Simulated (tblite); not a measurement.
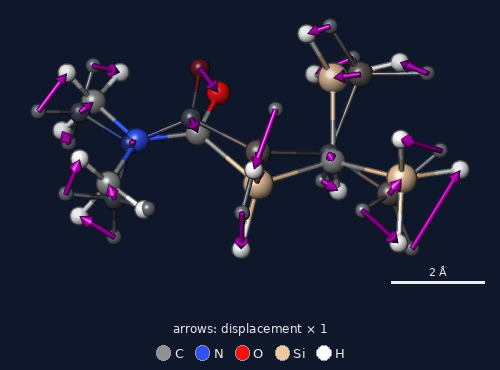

This is a relaxation of C$_{4}$H$_{15}$NOSi$_{3}$. The starting structure is drawn faded, the final one solid; purple arrows show the displacements, at their true length. The two geometries are superimposed by the best rigid fit.

The picture is a ball-and-stick view, seen at a tilt.

These are results of tblite 0.8.0, GFN2-xTB geometry optimisation, gas phase, not measurements. 

> Atoms of which element are displaced furthest, and by how much?

Hydrogen: up to 2.02 Å, against 0.71 Å for oxygen.

> What happened in the run?

Over 196 geometry steps the energy falls by 22.6 kcal/mol. The largest move after the best rigid fit is that of an H atom, 2.02 Å. Largest moves by element: H 2.02 Å, O 0.71 Å, Si 0.69 Å, C 0.39 Å, N 0.16 Å. Near-neighbour distances that change, for instance: O–Si 3.467 → 2.499 Å, C–Si 1.825 → 1.919 Å, C–N 1.428 → 1.342 Å, C–Si 1.875 → 1.931 Å. Among the angles between lasting bonds that change: C–Si–H 103.5° → 115.4°, H–Si–H 109.0° → 118.9°, C–Si–C 112.6° → 103.3°. Among other motions, groups turn about C–Si by about 55°, C–Si by about 40°, C–Si by about 35°.

Time and hardware: the GFN2-xTB geometry optimisation behind this (24 atoms in its input) took 2.5 s on one thread of Arm Neoverse V1, with a peak memory of 0.18 GiB. The host was shared, so the time is rough.
